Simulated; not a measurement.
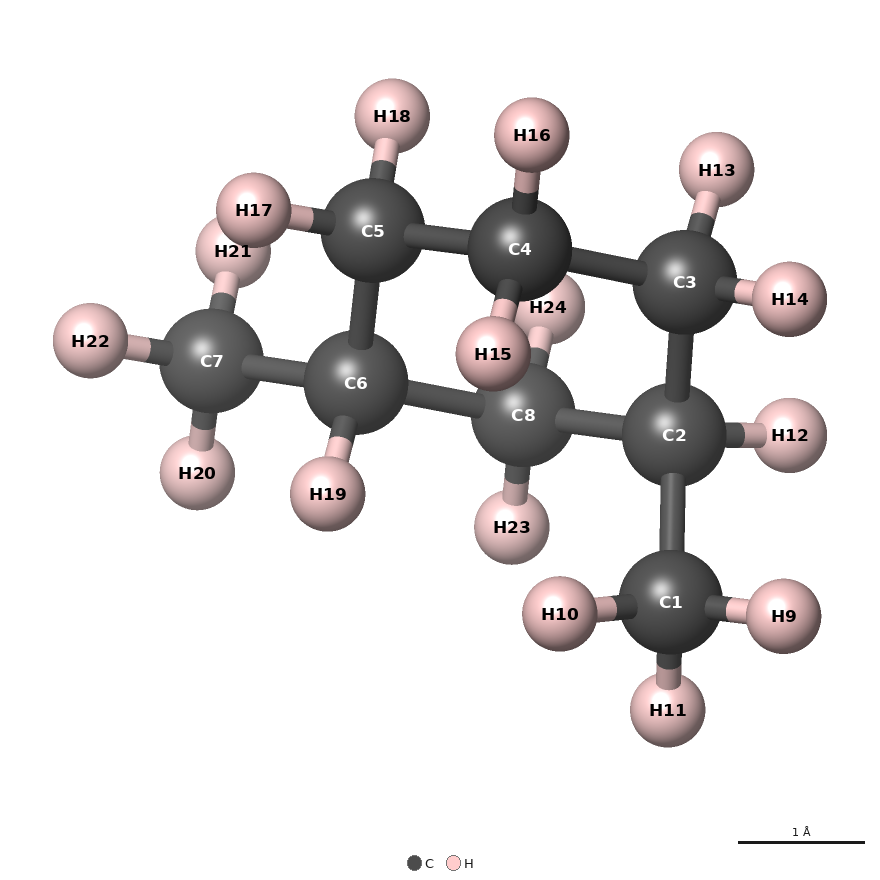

The computed structure is the end point of a PBE-D4/def2-SVP optimisation. No frequency run is at hand to confirm it as a minimum.

How are the neighbours of atom 4 arranged?

C4 has 4 neighbours (C3 at 1.53, C5 at 1.53, H15 at 1.11, H16 at 1.11 Å); the arrangement is tetrahedral.

Describe the coordination of atom 2.

C2 has 4 neighbours (C1 at 1.54, C3 at 1.54, C8 at 1.54, H12 at 1.11 Å); the arrangement is tetrahedral.

How are the neighbours of atom 7 arranged?

C7 has 4 neighbours (C6 at 1.53, H20 at 1.11, H21 at 1.11, H22 at 1.11 Å); the arrangement is tetrahedral.

What is the geometry at C3?

C3 has 4 neighbours (C2 at 1.54, C4 at 1.53, H13 at 1.11, H14 at 1.11 Å); the arrangement is tetrahedral.

What is the dihedral angle C3–C4–C5–C6?

55° in size, that is gauche.

The calculation behind this (24 atoms in its input) needed 20 s of wall time on one NVIDIA H100 GPU, with 4 threads of AMD EPYC 7R13. The host and GPU were shared with other jobs. The program was a development build.
